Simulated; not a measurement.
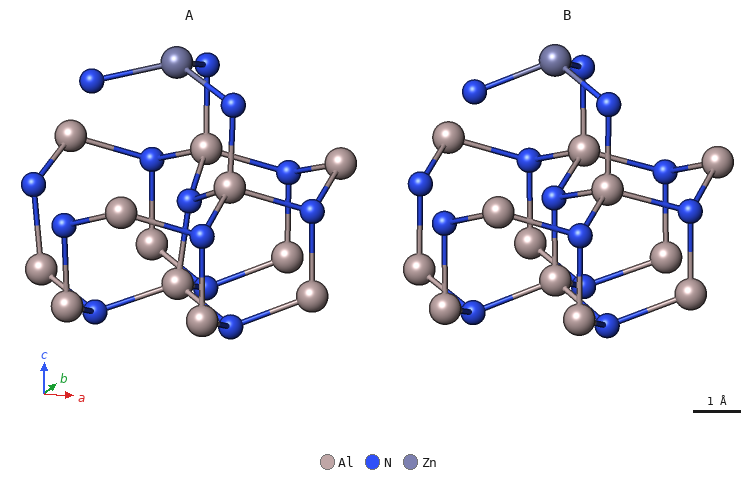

Two geometries of a defect cell of composition Al46N48Zn, drawn at one scale. One is the start of a relaxation, the other its converged end. Style: ball-and-stick. Shown: the atoms within 4.2 Å of the atom that moves most (axes of the cell of the calculation (origin shifted)), slightly off an axis.

Method: DFT, PBEsol, PAW, plane waves. Settings: plane-wave cutoff 420 eV; k-point mesh 1 × 1 × 1; mesh shifted by (0.25, 0.25, 0.25); no spin polarisation; atoms relaxed in a fixed cell; force threshold 0.03 eV/Å; at most 80 steps.

Which of the two is the end point?

Structure A is the relaxed one. Over 4 accepted moves (5 points after the start) the energy falls by 2.125 eV per cell of the calculation. The largest force component goes from 2.1 to 0.019 eV/Å. 1 step only repeated the SCF at the same geometry. An N atom moves most: 0.29 Å along [3 1 −1]. By element the largest moves are N 0.29 Å, Al 0.08 Å, Zn 0.05 Å. The cell stays as it was. Among the contacts that change: N–Zn 1.905 → 1.987 Å, Al–N 1.928 → 1.854 Å, Al–N 1.900 → 1.839 Å, Al–N 1.943 → 1.889 Å. Among the angles between lasting bonds that change: N–Al–N 110.9° → 99.3°, N–Al–N 112.8° → 101.9°, Al–N–Al 107.0° → 115.8°. The run took 8 s on 1 × NVIDIA H100 80GB HBM3 with 4 threads of AMD EPYC 7R13 Processor, peak memory 1.5 GiB.
